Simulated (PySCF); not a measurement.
**CH$_{8}$BFSi$_{2}$ (SMILES FB[SiH2]C[SiH3]): density, localisation and related maps**

Input file:

```
{"job": {"kind": "uv", "xc": "PBE0", "basis": "def2-SVPD", "nstates": 8, "ntriplets": 3}, "charge": 0, "multiplicity": 1}
F     -2.104657     2.007773     0.522334
B     -1.960566     0.699497     0.572862
Si    -1.060421    -0.254379    -0.900374
C      0.602747    -0.958023    -0.266159
Si     1.773557     0.326485     0.496011
H     -2.392886     0.215518     1.559479
H     -1.834030    -1.397684    -1.428513
H     -0.754814     0.572898    -2.081169
H      1.105945    -1.469021    -1.085926
H      0.390398    -1.723405     0.481362
H      2.988444    -0.328109     0.991547
H      2.144215     1.329451    -0.503450
H      1.097680     0.979486     1.624267
```

Launched as:

```sh
OMP_NUM_THREADS=1 python probes_run.py task.json out
```

Geometry: GFN2-xTB.

The calculation used PBE0/def2-SVPD, SCF density, gas phase in PySCF.

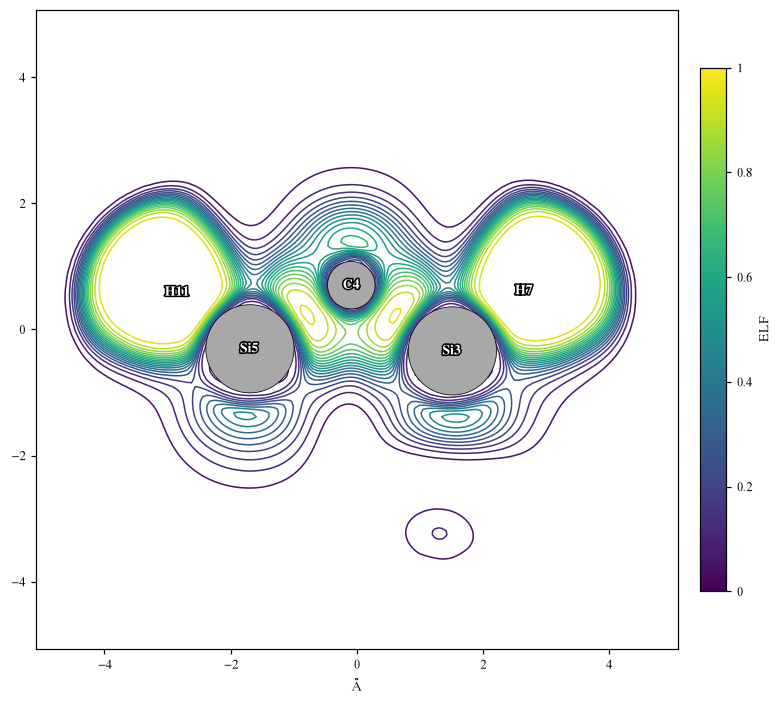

Figure 1. Electron localisation function on the plane of atoms C4, Si5 and H11. Grey discs cover the atomic cores.

Describe what can be read from this map.

The plane passes through Si, C and H nuclei.
C–Si (1.90 Å): the ELF peaks at about 0.95 between the atoms; localised, covalent bonding.
Si–H (1.48 Å): the ELF climbs to about 1 towards the hydrogen, as it does in any bond to H.

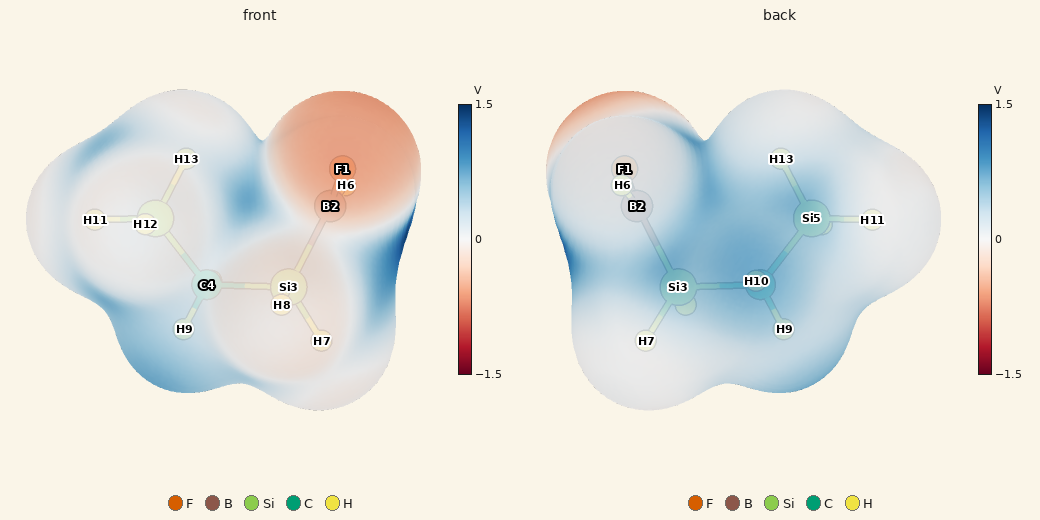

Figure 2. The molecular electrostatic potential painted on the density surface at 0.001 e/bohr³, seen from the front and from behind; the colour scale runs from red (negative) to blue (positive).

Which sites attract a positive test charge, and which a negative one?

A positive charge is drawn to the negative regions and a negative charge to the positive ones. The most negative region (about −0.6 V, or −14 kcal/mol for a unit charge) lies over F1, the most positive (about +1.3 V, or +30 kcal/mol for a unit charge) over B2.

How polar is the molecule by this calculation?

Its dipole moment is 1.29 D.

Timing: the TDDFT PBE0/def2-SVPD run behind this (13 atoms in its input) needed 62 s of wall time on one thread of Intel Xeon at 2.5 GHz, with a peak memory of 0.65 GiB. The host was shared, so the time is rough.
